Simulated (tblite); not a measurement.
C6H10AlF: frequency calculation

The run: frequency calculation of C6H10AlF. Method and program: GFN2-xTB harmonic vibrations, gas phase (tblite 0.8.0).

It belongs to a series of runs on one base structure; here: terminal F group replaced by H.

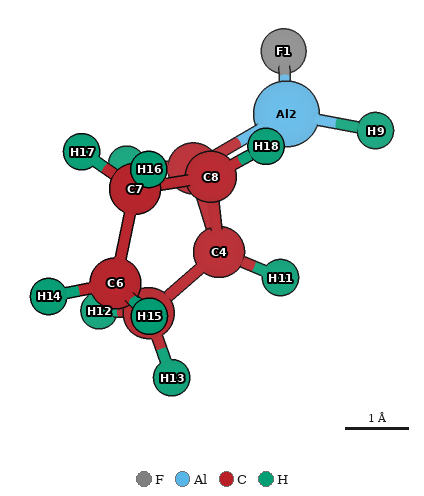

Figure 1. The structure as given in the input (ball-and-stick view, seen at a tilt; atoms are numbered from 1 in the order of the input). Sticks mark near contacts.

### Input file
```
{"job": {"kind": "ir", "xc": "GFN2-xTB", "basis": "xTB"}, "charge": 0, "multiplicity": 1}
F      4.379139     0.967380    -0.328098
Al     3.007867     0.080782    -0.547712
C      1.135568     0.570180    -0.199373
C      0.171671    -0.127526    -1.145049
C     -1.200170     0.502371    -1.311659
C     -2.009932    -0.005078    -0.106743
C     -0.983604    -0.308931     0.997458
C      0.302568    -0.618628     0.251836
H      3.265389    -1.324226    -1.097041
H      0.776618     1.530954     0.171740
H      0.575346    -0.698855    -1.973282
H     -1.131824     1.592295    -1.300395
H     -1.662326     0.208884    -2.253845
H     -2.761347     0.714908     0.216281
H     -2.524015    -0.927158    -0.382481
H     -1.299632    -1.149992     1.613928
H     -0.854250     0.554765     1.653107
H      0.804173    -1.555809     0.464912
```

The first line tells a small driver script what to run in tblite; the rest is the geometry in Å.

Command:
```bash
OMP_NUM_THREADS=1 python <driver script> task.json out
```

### Output
```
mode    cm-1     km/mol
  1      36.5      1.38
  2      56.8      0.72
  3      70.4      0.12
  4     114.1      0.83
  5     185.2     12.88
  6     313.5      1.42
  7     320.6      9.46
  8     464.9     93.31
  9     592.5      5.52
 10     619.3    135.21
 11     673.4      2.81
 12     689.5     46.15
 13     808.2      0.52
 14     817.7    239.33
 15     840.8      6.68
 16     880.0      3.54
 17     916.7     16.92
 18     954.6      4.18
 19     985.6     19.99
 20     996.2      0.70
 21    1011.7      2.30
 22    1021.3      0.74
 23    1079.3      0.52
 24    1081.6     21.67
 25    1113.7      0.37
 26    1158.3      6.31
 27    1171.4      0.01
 28    1186.5      0.14
 29    1190.4      3.88
 30    1221.7      1.07
 31    1263.0      1.18
 32    1298.4      0.16
 33    1300.5      0.22
 34    1324.4      0.45
 35    1399.6     10.67
 36    1483.2      0.29
 37    1492.2      0.33
 38    1503.5      0.61
 39    1845.9    255.27
 40    2944.2     20.53
 41    2963.5     22.72
 42    2965.4      7.45
 43    2987.0     64.56
 44    2999.3      8.46
 45    3000.3     14.57
 46    3006.8     77.79
 47    3009.0     81.04
 48    3016.1     62.72
```

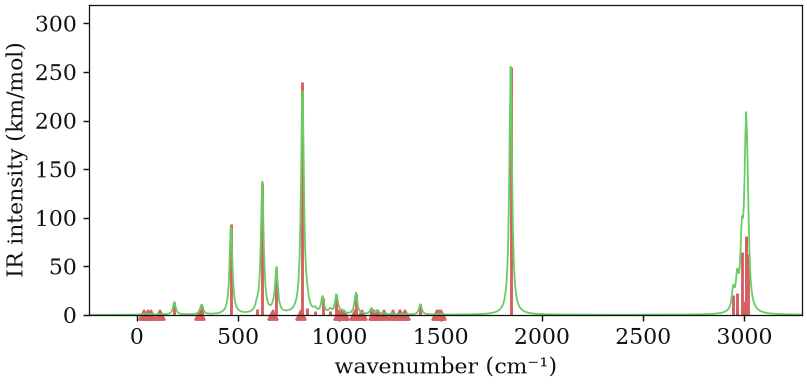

Figure 2. Harmonic infrared spectrum, unscaled: sticks (degenerate modes added up, dark ones marked on the axis) with a Lorentzian envelope of 16 cm⁻¹ full width, scaled to the tallest stick. 48 modes from 36 to 3016 cm⁻¹, none imaginary. The strongest line is at 1846 cm⁻¹ (255 km/mol).

### Results in brief

- outcome: converged
- total energy: −648.1031 eV
- zero-point energy: 89.1690 kcal/mol
- hardware: 1 CPU thread, shared host
- wall time: 2 s
- peak memory: 0.18 GiB

Hardware used: one thread of Intel Xeon at 2.5 GHz. The machine was shared with other jobs.
